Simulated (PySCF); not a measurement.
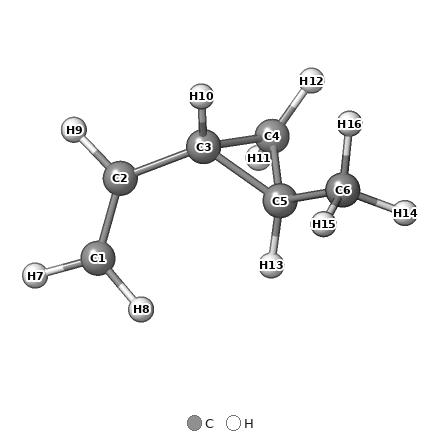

C₆H₁₀, SMILES C=C[C@@H]1C[C@H]1C. Vertical core-electron binding energies by ΔSCF (SCAN, pcX-2 on the ionised atom, pcseg-1 elsewhere, spin-free X2C; PySCF, at a PBE0-D3(BJ)/def2-SVP geometry (no frequency check)), gas phase, against the vacuum level. One atom of each kind was ionised; within a panel, areas follow the number of like atoms, Gaussians of 1.0 eV full width. Only the regions named are shown. Lines closer than the width merge in the curve.

Predict the C 1s photoelectron lines.

```
level  atoms  binding energy (eV)
 C 1s     C6                290.6
 C 1s     C5                290.5
 C 1s     C3                290.5
 C 1s     C2                290.4
 C 1s     C4                290.3
 C 1s     C1                289.9
```

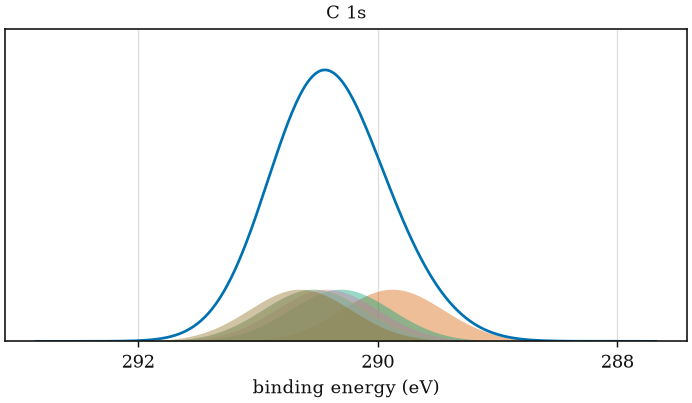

Note: one conformer of a flexible molecule.

Run time: the PySCF run behind this (16 atoms in its input) took 55 s on one thread of Arm Neoverse V1, with a peak memory of 0.64 GiB. The host was shared, so the time is rough.
